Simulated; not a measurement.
# LiC18: relaxing cell and atoms

Aim: for LiC18, one run (relaxing cell and atoms).

Program: an electronic-structure code. Level of theory: DFT PBEsol+D3(BJ), scalar-relativistic, plane waves, PAW. These are calculated values, not measurements.

### 1 The system as given

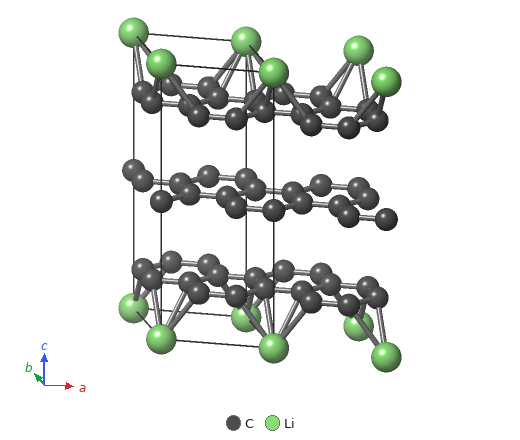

The starting structure, seen slightly off an axis (carbon dark grey, lithium green). 2×1×1 cells are drawn. Atoms on the faces are drawn again on the opposite ones.

As a file:

```cif
data_structure
_symmetry_space_group_name_H-M 'P-62m'
_symmetry_Int_Tables_number 189
_cell_length_a 4.2608
_cell_length_b 4.2608
_cell_length_c 10.4000
_cell_angle_alpha 90.000
_cell_angle_beta 90.000
_cell_angle_gamma 120.000
_cell_volume 163.51
loop_
_atom_site_label
_atom_site_type_symbol
_atom_site_symmetry_multiplicity
_atom_site_Wyckoff_symbol
_atom_site_fract_x
_atom_site_fract_y
_atom_site_fract_z
_atom_site_occupancy
C1 C 6 i 0.33333 0.00000 0.17788 1
C2 C 6 i 0.66667 0.00000 0.17788 1
C3 C 3 g 0.66667 0.00000 0.50000 1
C4 C 1 b 0.00000 0.00000 0.50000 1
C5 C 2 d 0.33333 0.66667 0.50000 1
Li1 Li 1 a 0.00000 0.00000 0.00000 1
```

### 2 Relaxing cell and atoms: LiC18, no spin

Contents of input.yaml:

```yaml
crystal:
  lattice:
    - [4.2608449866, 0.0, 0.0]
    - [-2.1304224933, 3.69, 0.0]
    - [0.0, 0.0, 10.4]
  atoms:
    - { symbol: C, position: [0.3333333333, 0.0, 0.1778846154] }
    - { symbol: C, position: [0.0, 0.3333333333, 0.1778846154] }
    - { symbol: C, position: [0.6666666667, 0.6666666667, 0.1778846154] }
    - { symbol: C, position: [0.6666666667, 0.0, 0.1778846154] }
    - { symbol: C, position: [0.0, 0.6666666667, 0.1778846154] }
    - { symbol: C, position: [0.3333333333, 0.3333333333, 0.1778846154] }
    - { symbol: C, position: [0.6666666667, 0.0, 0.5] }
    - { symbol: C, position: [0.3333333333, 0.3333333333, 0.5] }
    - { symbol: C, position: [1.0, 0.6666666667, 0.5] }
    - { symbol: C, position: [1.0, 0.0, 0.5] }
    - { symbol: C, position: [0.3333333333, 0.6666666667, 0.5] }
    - { symbol: C, position: [0.6666666667, 0.3333333333, 0.5] }
    - { symbol: C, position: [0.3333333333, 0.0, 0.8221153846] }
    - { symbol: C, position: [0.0, 0.3333333333, 0.8221153846] }
    - { symbol: C, position: [0.6666666667, 0.6666666667, 0.8221153846] }
    - { symbol: C, position: [0.6666666667, 0.0, 0.8221153846] }
    - { symbol: C, position: [0.0, 0.6666666667, 0.8221153846] }
    - { symbol: C, position: [0.3333333333, 0.3333333333, 0.8221153846] }
    - { symbol: Li, position: [0.0, 0.0, 0.0] }
scf:
  occupations: { method: methfessel_paxton, width: 0.1 }
output:
  forces: true
  stress: true
  eigenvalues: true
  write_density: true
  write_potential: true
  elf: true
  volumetric_format: npy
kpoints:
  mp_grid: { grid: [15, 15, 6] }
hamiltonian:
  xc: pbesol
  dispersion: d3bj
relax:
  f_tol: 0.01
  adjacent_minimum: "off"
  cell: { stress_tol: 0.05 }
```

The run is started by

```bash
> dft run input.yaml --threads 2 --pin off --max-ram 8192MiB --backend cpu --events-out ev --progress --plain --runs-dir out
```

Output:

```text
Warning: RAYON_NUM_THREADS=2 ignored (pool sized by the plan → 2); use --threads N
Engine: dft, x86_64-unknown-linux-gnu
Pseudopotentials: kind: paw
Pseudopotential: C, paw, valence charge 4, recommended cutoff 420 eV (normal), C.paw
Pseudopotential: Li, paw, valence charge 3, recommended cutoff 420 eV (normal), Li.paw
Functional definition: PBEsol
  exchange = pbesol_x
  correlation = pbesol_c
Crystal: 19 atoms, lattice volume = 163.514 Å³
Basis set: ecut = 420 eV, 3197 PW (Γ), exchange–correlation on 60×60×144 points (8 copies of the dense FFT grid, shifted against one another)
Bands: 57, of which v1, the nominal top of the filled ones, is band 38 counted from 1 (37 counted from 0)
Symmetry: 12 space group operations
Space group: P-62m (ITA 189), of the structure as read, at distance tolerance 5.5e-5 Å
k-points: 108 of 1350 (time reversal used)
Non-local potential: C, projectors of the file, l = 0: 2, l = 1: 2, l = 2: 1
Non-local potential: Li, projectors of the file, l = 0: 3, l = 1: 2, l = 2: 1
PAW form: soft (Blöchl's): semilocal exchange-correlation on the pseudo side does not see the compensation charge
PAW frozen core: C, regenerated for the run's functional, and the local potential with it (the file was generated under x = pbe(κ = 0.804, μ = 0.2195149727645171), c = pbe(β = 0.06672455060314922))
PAW one-centre angular grid: C, 110 points (default); XC on 64 Gauss nodes
PAW one-centre angular grid: Li, 110 points (default); XC on 64 Gauss nodes
Initial density: superposition of atomic densities (neutral atoms: chi_scale 0, normalization atom), corrected by the library's trained network
Initial wavefunctions: pseudopotential atomic-orbital guess
Functional: x = pbesol(κ = 0.804, μ = 0.12345679012345678), c = pbesol(β = 0.046)
SCF iter   1: F=—  HF=-4645.641890 eV  |F-HF|=—  |Δ(HF+E_count)|=         —  Δρ=4.87e-3  dr2=2.96e-1  ethr=1.77e-3  ⟨swp⟩=9.3  Hψ=33654  notcnv=0  defer=394
preconditioner: auto → Kerker (q_TF=auto, 2.396 Å⁻¹)  [metal: Δε(μ)=0.004 eV  Ē_g=15.668 eV  σ=0.100 eV  W_gap=0.03  n_scr=36 (ndim 8)  ℏωp=24.8 eV  f_vac=0.007  D(μ)=2.88/eV (n_scr^D=10)]
SCF iter   2: F=—  HF=-4645.623696 eV  |F-HF|=—  |Δ(HF+E_count)|=   1.82e-2  S|Δr|=    0.00e0  Δρ=3.03e-3  dr2=1.94e-1  ethr=3.95e-4  ⟨swp⟩=1.0  Hψ=7129  notcnv=0  defer=455
SCF iter   3: F=—  HF=-4645.595434 eV  |F-HF|=—  |Δ(HF+E_count)|=   2.83e-2  S|Δr|=    0.00e0  Δρ=1.83e-3  dr2=1.91e-2  ethr=2.58e-4  ⟨swp⟩=2.2  Hψ=6436  notcnv=0  defer=455
SCF iter   4: F=—  HF=-4645.593652 eV  |F-HF|=—  |Δ(HF+E_count)|=   1.78e-3  S|Δr|=    0.00e0  Δρ=1.15e-3  dr2=4.84e-3  ethr=2.55e-5  ⟨swp⟩=2.3  Hψ=9714  notcnv=0  defer=958
SCF iter   5: F=—  HF=-4645.593127 eV  |F-HF|=—  |Δ(HF+E_count)|=   5.24e-4  S|Δr|=    0.00e0  Δρ=3.27e-4  dr2=4.18e-4  ethr=6.45e-6  ⟨swp⟩=2.1  Hψ=8205  notcnv=0  defer=958
SCF iter   6: F=—  HF=-4645.593204 eV  |F-HF|=—  |Δ(HF+E_count)|=   7.66e-5  S|Δr|=    0.00e0  Δρ=1.19e-4  dr2=5.81e-5  ethr=5.58e-7  ⟨swp⟩=2.0  Hψ=6703  notcnv=0  defer=958
SCF iter   7: F=—  HF=-4645.593266 eV  |F-HF|=—  |Δ(HF+E_count)|=   6.23e-5  S|Δr|=    0.00e0  Δρ=4.80e-5  dr2=8.15e-6  ethr=7.74e-8  ⟨swp⟩=2.1  Hψ=8777  notcnv=0  defer=958
SCF iter   8: F=—  HF=-4645.593266 eV  |F-HF|=—  |Δ(HF+E_count)|=   1.61e-7  S|Δr|=    0.00e0  Δρ=2.27e-5  dr2=1.36e-6  ethr=1.09e-8  ⟨swp⟩=2.1  Hψ=8291  notcnv=0  defer=958
SCF iter   9: F=—  HF=-4645.593266 eV  |F-HF|=—  |Δ(HF+E_count)|=   7.00e-9  S|Δr|=    0.00e0  Δρ=8.43e-6  dr2=1.32e-7  ethr=1.82e-9  ⟨swp⟩=2.0  Hψ=8837  notcnv=0  defer=958
SCF iter  10: F=-4645.593266 eV  HF=-4645.593266 eV  |F-HF|=2.46e-10  |Δ(HF+E_count)|=   1.18e-8  S|Δr|=    0.00e0  Δρ=2.47e-6  dr2=1.32e-8  ethr=1.33e-10  ⟨swp⟩=21.9  Hψ=51957  notcnv=0
SCF 1 converged in 10 iterations: F = -4645.593266 eV  dr2 = 1.32e-8
relax step   1: F+E_penalty+E_count = -4645.59326648 eV  Δ(F+E_penalty+E_count) = +0.000e0 eV  max|allowed force component| = 2.286e-2 eV/Å  Δτ_max = 0.0000 Å  P = +1.556 GPa  Ω = 163.514 Å³  (10 SCF iters, dr2 threshold 1.00e-7 eV, accepted)
[... from here on, the SCF cycles and remarks between the steps are left out ...]
relax step   2: F+E_penalty+E_count = -4645.61798384 eV  Δ(F+E_penalty+E_count) = -2.472e-2 eV  max|allowed force component| = 2.749e-2 eV/Å  Δτ_max = 0.0454 Å  P = +0.629 GPa  Ω = 159.445 Å³  energy of the carried Pulay correction = +1.380e-2 eV  (8 SCF iters, dr2 threshold 1.90e-6 eV, accepted)
relax step   3: F+E_penalty+E_count = -4645.61701748 eV  Δ(F+E_penalty+E_count) = +9.664e-4 eV  max|allowed force component| = 7.779e-3 eV/Å  Δτ_max = 0.0373 Å  P = -0.135 GPa  Ω = 161.247 Å³  energy of the carried Pulay correction = +7.644e-3 eV  (8 SCF iters, dr2 threshold 1.58e-6 eV, accepted)
relax step   4: F+E_penalty+E_count = -4645.61787586 eV  Δ(F+E_penalty+E_count) = -8.584e-4 eV  max|allowed force component| = 2.696e-2 eV/Å  Δτ_max = 0.0055 Å  P = +0.002 GPa  Ω = 161.039 Å³  energy of the carried Pulay correction = +8.351e-3 eV  (7 SCF iters, dr2 threshold 9.16e-8 eV, accepted)
relax step   5: F+E_penalty+E_count = -4645.61804130 eV  Δ(F+E_penalty+E_count) = -1.654e-4 eV  max|allowed force component| = 2.165e-4 eV/Å  Δτ_max = 0.0009 Å  P = +0.001 GPa  Ω = 161.005 Å³  energy of the carried Pulay correction = +8.465e-3 eV  (6 SCF iters, dr2 threshold 4.54e-8 eV, accepted)
relax step   6: F+E_penalty+E_count = -4645.60994218 eV  Δ(F+E_penalty+E_count) = +8.099e-3 eV  max|allowed force component| = 6.215e-4 eV/Å  Δτ_max = 0.0000 Å  P = -0.082 GPa  Ω = 161.005 Å³  stress off target by 1.18e-1 GPa  SCF on the basis re-selected at this cell (its energy is not comparable with the rows above)  (6 SCF iters)
relax step   7: F+E_penalty+E_count = -4645.61143461 eV  Δ(F+E_penalty+E_count) = -1.492e-3 eV  max|allowed force component| = 2.114e-4 eV/Å  Δτ_max = 0.0020 Å  P = -0.008 GPa  Ω = 160.643 Å³  energy of the carried Pulay correction = +1.345e-3 eV  (7 SCF iters, dr2 threshold 3.49e-8 eV, accepted)
relax step   8: F+E_penalty+E_count = -4645.61007306 eV  Δ(F+E_penalty+E_count) = +1.362e-3 eV  max|allowed force component| = 2.765e-4 eV/Å  Δτ_max = 0.0000 Å  P = -0.014 GPa  Ω = 160.643 Å³  stress off target by 2.93e-2 GPa  SCF on the basis re-selected at this cell (its energy is not comparable with the rows above)  (6 SCF iters)
basis re-selected at this cell: Δ(F+E_penalty+E_count) = +1.362e-3 eV, ΔP = -0.007 GPa vs the last step (what re-selecting the basis moved, of the pressure what is left beyond the Pulay correction that the steps carried, after the strain that the cell walked since its last selection, with what the two solves' SCF thresholds leave and, on support functions, any second-order correction that the steps lacked; it is no measure of the basis error at this ecutwfc). This SCF's stress stands 2.93e-2 GPa from its target on what of the cell is left free (relax.cell.stress_tol is 5.00e-2 GPa) and its largest allowed force component is 2.77e-4 eV/Å (relax.f_tol is 1.00e-2 eV/Å): within both
SCF converged after 6 iterations
Stability not checked: this state was not tested for a lower state beside it, because cold or Methfessel-Paxton smearing, or corrected tetrahedra, fill the levels in a way that the test cannot read (fill_not_monotonic; see scf.lower_state_search)
Free energy (F): -4645.610073 eV
Harris-Foulkes:  -4645.610073 eV  (|F-HF|=2.91e-11)
Internal energy: -4645.607766 eV  (E = F + TS)
E sigma→0 (E₀):  -4645.609496 eV
Entropy (-TS):   -0.002307 eV (-0.121 meV/atom)
Fermi energy:    8.284299 eV
--- Per-component energies (eV) ---
  E_band       = -201.971175
  E_kinetic    = 1664.427196
  E_local      = -2769.677480  (includes V_loc(G=0)·N_el)
  E_nonlocal   = 459.385346
  E_hartree    = 831.997561
  E_xc         = -870.520114
  E_vxc        = -1082.922954  (∫ρ·V_xc dr)
  E_paw        = -1738.477592  (= ΣΔE_a)
  E_vpaw       = -137.178358  (= ΣTr[D̂ρ^β])
  E_aug_tail   = 0.000150  (compensation charges beyond the density's cutoff)
  E_ewald      = -2221.164858
  E_disp       = -1.957786  (pairwise vdW)
  E_core_change = 0.379809  (= ΣΔE_core)
  E_smearing   = -0.002307  (= −TS)
  E_closure    = -0.000000  (closes the sum)
  Σ components = -4645.610073   (vs F -4645.610073, Δ=0.00e0)
--- Forces (eV/Å), atoms counted from 1 ---
  atom   1  C      0.00006688    -0.00000000     0.00027652
  atom   2  C     -0.00003344     0.00005792     0.00027652
  atom   3  C     -0.00003344    -0.00005792     0.00027652
  atom   4  C     -0.00007253     0.00000000    -0.00003576
  atom   5  C      0.00003626    -0.00006281    -0.00003576
  atom   6  C      0.00003626     0.00006281    -0.00003576
  atom   7  C     -0.00007483    -0.00000000     0.00000000
  atom   8  C      0.00003741     0.00006480     0.00000000
  atom   9  C      0.00003741    -0.00006480     0.00000000
  atom  10  C      0.00000000    -0.00000000    -0.00000000
  atom  11  C      0.00000000    -0.00000000    -0.00000000
  atom  12  C      0.00000000     0.00000000    -0.00000000
  atom  13  C      0.00006688    -0.00000000    -0.00027652
  atom  14  C     -0.00003344     0.00005792    -0.00027652
  atom  15  C     -0.00003344    -0.00005792    -0.00027652
  atom  16  C     -0.00007253     0.00000000     0.00003576
  atom  17  C      0.00003626    -0.00006281     0.00003576
  atom  18  C      0.00003626     0.00006281     0.00003576
  atom  19  Li     0.00000000    -0.00000000     0.00000000
  max |Σ_I F_I| component: 2.22e-16 eV/Å
--- Stress (GPa, compression-positive) ---
       -0.006979      -0.000000       0.000000
        0.000000      -0.006979       0.000000
        0.000000       0.000000      -0.029342
  P = ⅓ Tr σ = -0.0144 GPa (-0.144 kbar)
--- Band table (eV; the first three rows and the last of 108) ---
  k-point 0: bands = ["-38.6846", "-12.4377", "-12.3548", "-11.7645", "-5.5281", "-5.5281", "-5.4413", "-5.4413", "-5.3546", "-5.3546", "-5.2904", "-5.2904", "-4.8311", "-4.8302", "-4.8257", "-4.8257", "-3.6029", "-3.5619", "-3.4110", "-3.3769", "-2.9046", "-2.9046", "-1.0326", "-0.9978", "0.6857", "4.1882", "4.1882", "4.1989", "4.1989", "4.7106", "4.7106", "6.3538", "6.3538", "6.8081", "6.8081", "6.8351", "6.8351", "7.2270", "7.2270", "7.6344", "7.6369", "8.0732", "8.0732", "10.7088", "14.7143", "15.3727", "15.3727", "15.4513", "15.4513", "15.5366", "16.0114", "16.0114", "16.2203", "16.9862", "17.0122", "17.0122", "17.3156"]
[... 3 lines left out ...]
--- Relaxed structure (6 steps of the walk, 6 accepted, 2 SCFs on fresh bases) ---
  F+E_penalty+E_count = -4645.61007306 eV   max|allowed force component| = 2.765e-4 eV/Å   (the final SCF, on the basis selected at the relaxed cell)
  cell:  # Å, volume = 160.6434 Å³
    - [4.270194569624934, 0.0, 0.0]
    - [-2.135097284812467, 3.6980969763975513, 0.0]
    - [0.0, 0.0, 10.172714054101782]
  atoms:
    - { symbol: C, position: [0.33328209356361493, 7.611335854674502e-22, 0.1794155231414772] }
    - { symbol: C, position: [-2.7755575615628914e-17, 0.3332820935636149, 0.1794155231414772] }
    - { symbol: C, position: [0.6667179064363851, 0.666717906436385, 0.1794155231414772] }
    - { symbol: C, position: [0.6667153992379672, 7.611335854671763e-22, 0.17946972484579118] }
    - { symbol: C, position: [0.0, 0.6667153992379672, 0.17946972484579118] }
    - { symbol: C, position: [0.3332846007620328, 0.3332846007620328, 0.17946972484579118] }
    - { symbol: C, position: [0.6666803136692152, 7.611335854649477e-22, 0.5] }
    - { symbol: C, position: [0.3333196863307848, 0.33331968633078485, 0.5] }
    - { symbol: C, position: [1.0000000000000004, 0.6666803136692152, 0.5] }
    - { symbol: C, position: [1.0, 7.611335854666178e-22, 0.5] }
    - { symbol: C, position: [0.33333333333333326, 0.6666666666666666, 0.5] }
    - { symbol: C, position: [0.6666666666666666, 0.33333333333333326, 0.5] }
    - { symbol: C, position: [0.33328209356361493, 7.611335854677289e-22, 0.8205844768585229] }
    - { symbol: C, position: [-2.7755575615628914e-17, 0.3332820935636149, 0.8205844768585229] }
    - { symbol: C, position: [0.6667179064363851, 0.666717906436385, 0.8205844768585229] }
    - { symbol: C, position: [0.6667153992379672, 7.611335854674545e-22, 0.8205302751542091] }
    - { symbol: C, position: [0.0, 0.6667153992379672, 0.8205302751542091] }
    - { symbol: C, position: [0.3332846007620328, 0.3332846007620328, 0.8205302751542091] }
    - { symbol: Li, position: [1.8035175675518506e-21, 7.6113358546773115e-22, -3.8078760511383607e-19] }
```

Wall time 5.3 min (2 threads of Intel Xeon Platinum 8488C (Sapphire Rapids), shared host); peak memory 1 GiB.

Step by step:

```csv
step,energy from step 1 (eV/cell),largest force component (eV/Å),pressure (GPa),volume (Å³)
1,0.0000,0.0229,1.56,163.51
2,-0.0247,0.0275,0.63,159.44
3,-0.0238,0.0078,-0.14,161.25
4,-0.0246,0.0270,0.00,161.04
5,-0.0248,0.0002,0.00,161.01
6,-0.0167,0.0006,-0.08,161.01
7,-0.0182,0.0002,-0.01,160.64
8,-0.0168,0.0003,-0.01,160.64
```

Step 1 is the start. Steps 6, 8 each repeat the geometry before them on a plane-wave basis chosen anew, so the energy can jump there without any move.

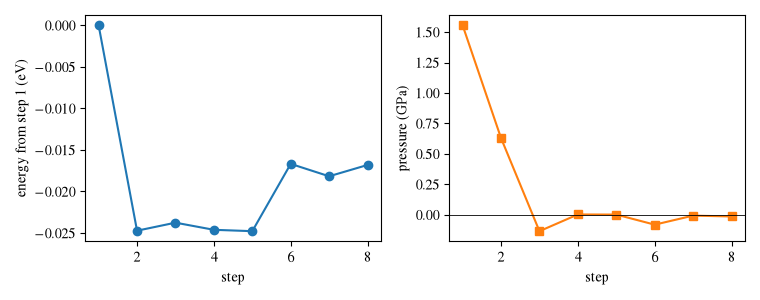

Energy and pressure along the relaxation.

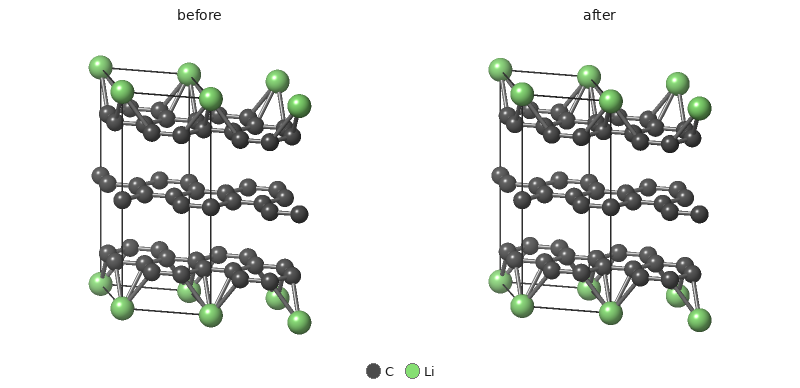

Before and after, at one scale.

|  | before | after | change |
| --- | --- | --- | --- |
| a (Å) | 4.261 | 4.270 | +0.2 % |
| b (Å) | 4.261 | 4.270 | +0.2 % |
| c (Å) | 10.400 | 10.173 | -2.2 % |
| volume (Å³/atom) | 8.61 | 8.45 | -1.8 % |
| shortest distance (Å) | 1.420 | 1.423 | +0.2 % |
| space group (0.01 Å) | P-62m | P-62m | same |

The run keeps the 12 symmetry operations of the start, so it could not have lowered the symmetry.

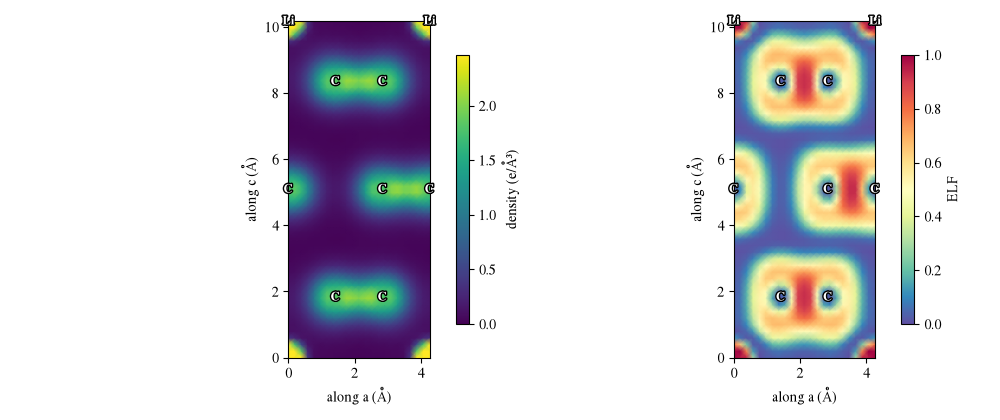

Density (left) and ELF (right) in a lattice plane of the grid's cell (edges 4.27 and 10.17 Å, at 0.000 of the third edge), which holds C and Li. Only atoms in the plane are labelled; the density scale stops at 2.46 e/Å³. Both are smooth fields of the valence electrons: close to the nuclei they are not physical.

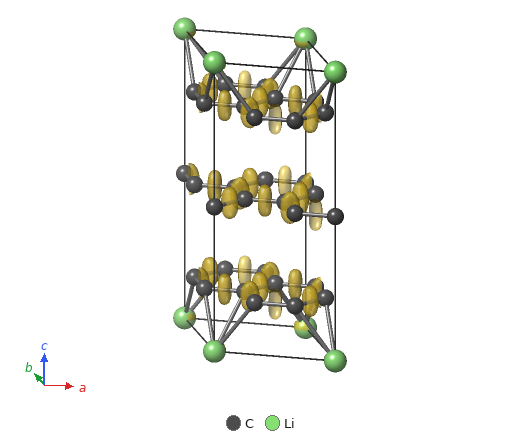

Surface of ELF = 0.85, drawn in one cell.

The highest ELF values outside the cores: 0.94 on the C–C line, 0.7 Å from C.

### 3 Summary of results

```
step  volume (Å³/atom)  pressure (GPa)  energy (eV)  gap on the mesh (eV)     time
   2              8.45             0.0    -4645.609                  0.00  5.3 min
```

```
            quantity                                                                        value
relaxed cell, step 2  a = 4.270 Å, b = 4.270 Å, c = 10.173 Å, α = 90.00°, β = 90.00°, γ = 120.00°
```

**Reading.** The values hold for the settings typed; their convergence was not tested in this session.
